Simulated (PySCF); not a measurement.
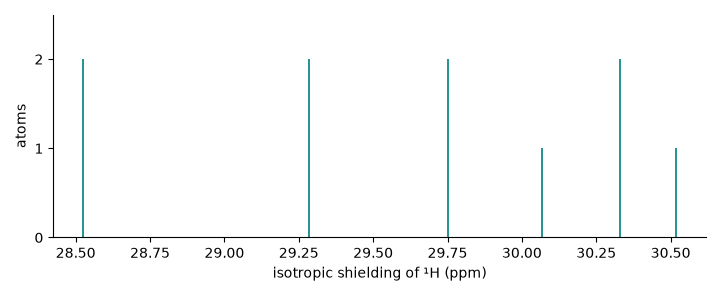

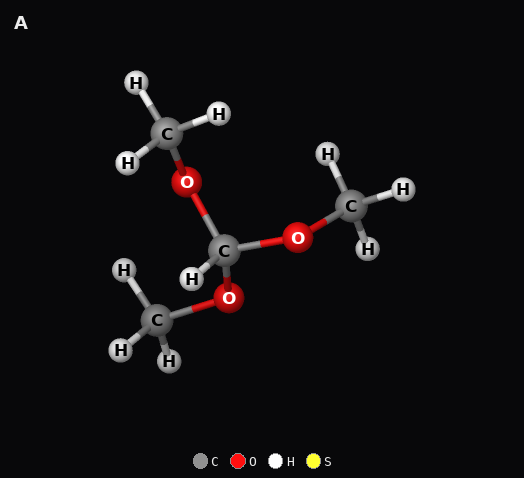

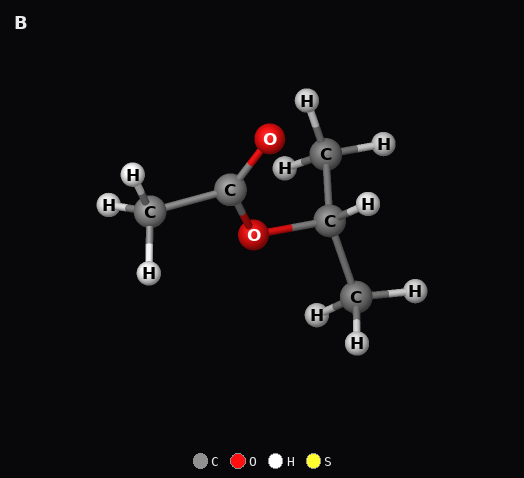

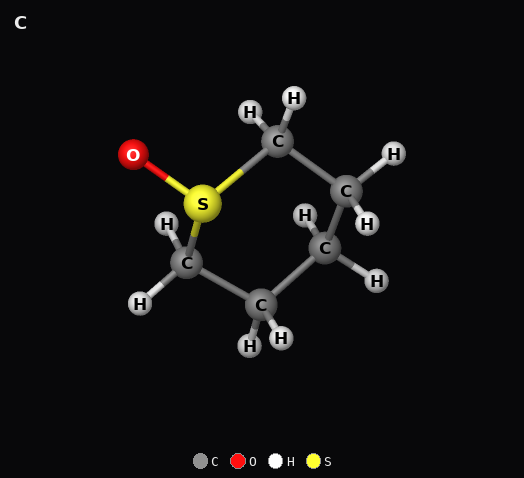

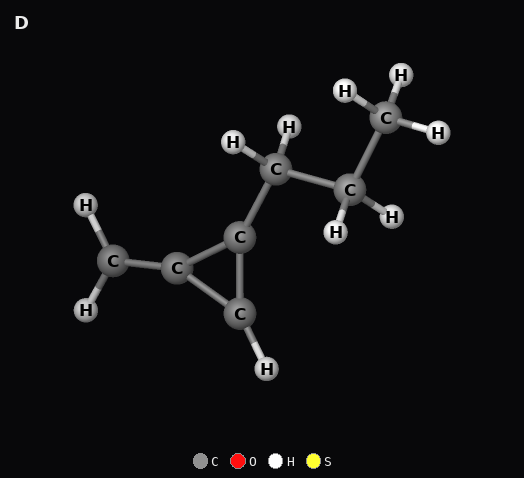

The sticks are computed shieldings of one of the molecules, for one fixed geometry (GFN2-xTB) with near-equal lines merged to their mean. Low shielding means a high chemical shift. Method: GIAO PBE0/pcSseg-1 NMR shielding, non-relativistic, gas phase (PySCF 2.14.0).

### Which molecule gives this pattern?

C, `O=S1CCCCC1`. Its 10 H atoms give lines at 28.52 (2 atoms), 29.28 (2 atoms), 29.75 (2 atoms), 30.07, 30.33 (2 atoms), 30.52 ppm.

Cost: 4 timed runs behind this (PBE0/pcSseg-1 NMR shielding; inputs of 17 atoms) needed 15 to 26 s of wall time each, on one thread (processor not recorded).
